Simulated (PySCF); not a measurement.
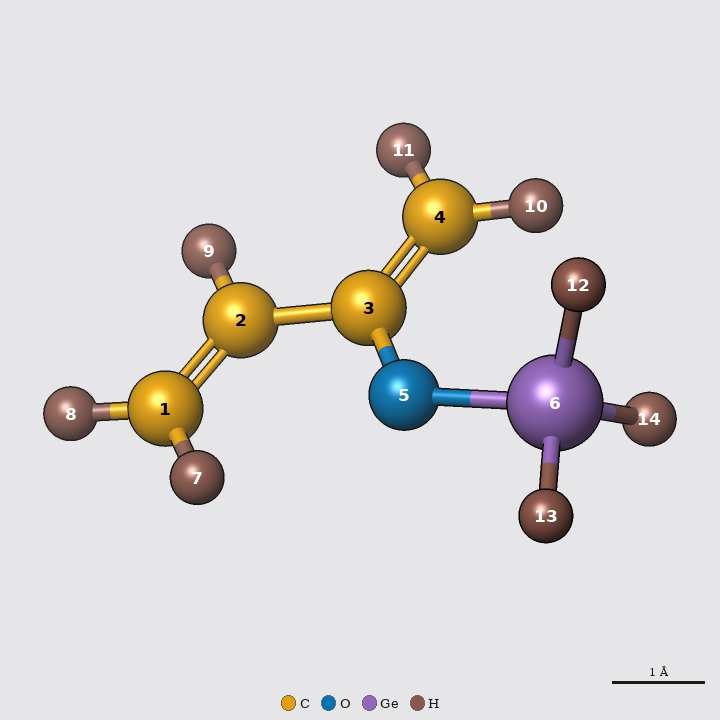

Computed geometry: PBE0-D3(BJ)/def2-SVP optimisation. No frequency run is at hand to confirm it as a minimum.

Give these bond angles: C2–C1–H7, C2–C1–H8, C1–C2–C3, C1–C2–H9, C3–C2–H9, C2–C3–C4, C2–C3–O5, C4–C3–O5, C3–C4–H10, C3–C4–H11, C3–O5–Ge6, O5–Ge6–H12, O5–Ge6–H13, O5–Ge6–H14.

| angle | degrees |
| --- | --- |
| C2–C1–H7 | 120.5 |
| C2–C1–H8 | 121.2 |
| C1–C2–C3 | 124.0 |
| C1–C2–H9 | 120.6 |
| C3–C2–H9 | 115.4 |
| C2–C3–C4 | 121.5 |
| C2–C3–O5 | 113.6 |
| C4–C3–O5 | 124.9 |
| C3–C4–H10 | 122.8 |
| C3–C4–H11 | 119.9 |
| C3–O5–Ge6 | 124.0 |
| O5–Ge6–H12 | 108.7 |
| O5–Ge6–H13 | 102.6 |
| O5–Ge6–H14 | 108.8 |

Cost: the PBE0-D3(BJ)/def2-SVP geometry optimisation behind this (14 atoms in its input) took 60 s of wall time on one thread (processor not recorded).
